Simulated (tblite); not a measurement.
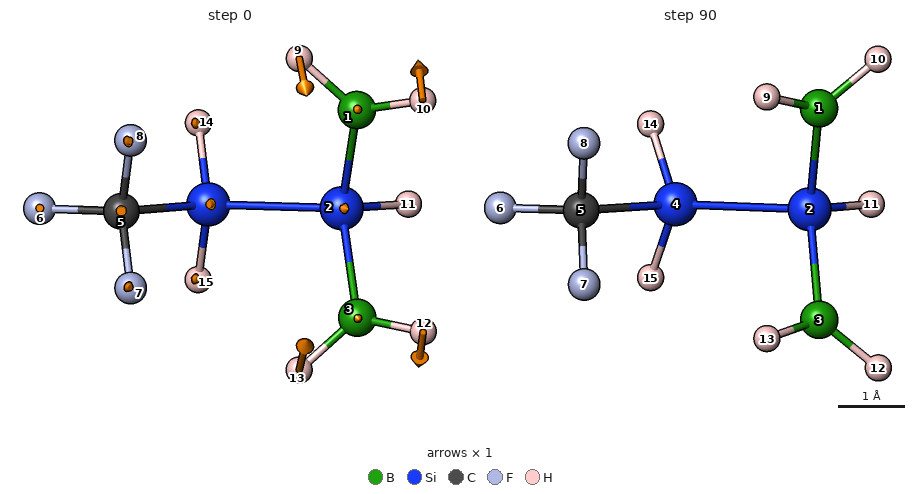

The structure of CH₇B₂F₃Si₂ before (left) and after (right) a relaxation, at one scale. The orange arrows give the displacements, at their true length.

The picture is a ball-and-stick view, seen at a tilt.

Computed with GFN2-xTB geometry optimisation, gas phase (tblite). 

### What changed between the two?

The largest moves after the best rigid fit, 1.01 Å, are those of H9 and H13. Largest moves by element: H 1.01 Å, Si 0.18 Å, F 0.17 Å, C 0.16 Å, B 0.11 Å. Among the contacts that change: Si2–Si4 2.231 → 2.356 Å, Si4–C5 1.880 → 1.950 Å, C5–F6 1.386 → 1.347 Å, Si2–H11 1.466 → 1.490 Å. Among the angles between lasting bonds that change: Si2–Si4–H14 109.2° → 119.7°, Si4–Si2–H11 109.5° → 99.1°, C5–Si4–H14 109.9° → 100.3°. Among other motions, groups turn about B1–Si2 by about 55°, Si2–B3 by about 55°. Over 90 geometry steps the energy falls by 14.5 kcal/mol.

Run time: the GFN2-xTB geometry optimisation behind this (15 atoms in its input) took 0.72 s of wall time on one thread of Arm Neoverse V1, with a peak memory of 0.18 GiB. The host was shared, so the time is rough.
